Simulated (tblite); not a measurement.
## C4H11NOSi: nudged elastic band

The run: nudged elastic band of C4H11NOSi. Method and program: GFN2-xTB climbing-image nudged elastic band, gas phase (tblite 0.8.0).

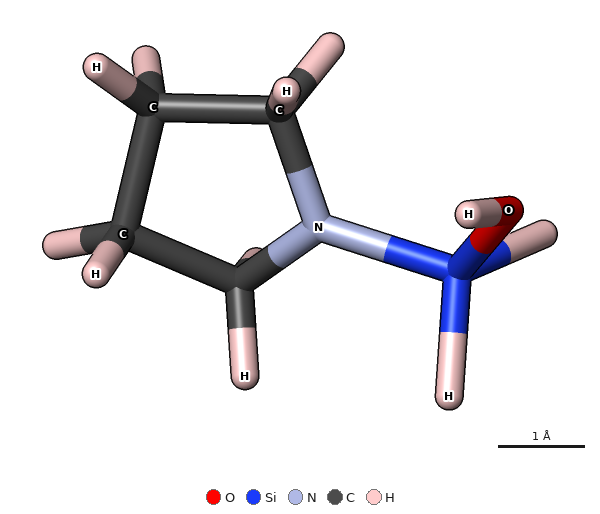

Figure 1. The structure as given in the input (stick view, seen at a tilt). Bond lengths as drawn: C–C 1.52 to 1.54 Å, C–H 1.09 to 1.10 Å, C–N 1.44 to 1.45 Å, H–O 0.95 Å, H–Si 1.46 Å, N–Si 1.71 Å and O–Si 1.63 Å.

**The input**
```
{"job": {"kind": "neb", "xc": "GFN2-xTB", "basis": "xTB", "atoms": [0, 1, 2, 3], "turn": 120}, "charge": 0, "multiplicity": 1}
O      3.098271     0.264842    -0.095198
Si     2.008173    -0.887236     0.261664
N      0.424605    -0.246932     0.116290
C     -0.755098    -0.880432     0.654061
C     -1.795590     0.233683     0.613430
C     -1.496992     0.891387    -0.734264
C      0.016232     0.688343    -0.919660
H      3.067626     1.111779     0.341456
H      2.093304    -1.338416     1.651799
H      2.408562    -1.907741    -0.706582
H     -0.555242    -1.253025     1.658449
H     -1.082232    -1.727130     0.031050
H     -1.610999     0.935229     1.427774
H     -2.817122    -0.133911     0.686778
H     -1.773421     1.944136    -0.752794
H     -2.044894     0.379739    -1.526456
H      0.237321     0.307160    -1.923612
H      0.568735     1.624842    -0.795842
```

The first line tells a small driver script what to run in tblite; the rest is the geometry in Å.

Run on 1 CPU thread, shared host.

Run as:
```bash
OMP_NUM_THREADS=1 python <driver script> task.json out
```

**Log**
```
image   E - E0 / eV
  0      -0.0000
  1       0.0319
  2       0.0915
  3       0.1149
  4       0.0844
  5       0.0486
  6       0.0277
  7       0.0149
  8      -0.0031
```

**Key numbers**

| quantity | value |
| --- | --- |
| outcome | converged |
| forward barrier | 0.115 eV |
| wall time | 4.3 s |
| peak memory | 0.18 GiB |

Hardware: one thread of Intel Xeon Platinum 8488C. The machine was shared with other jobs.
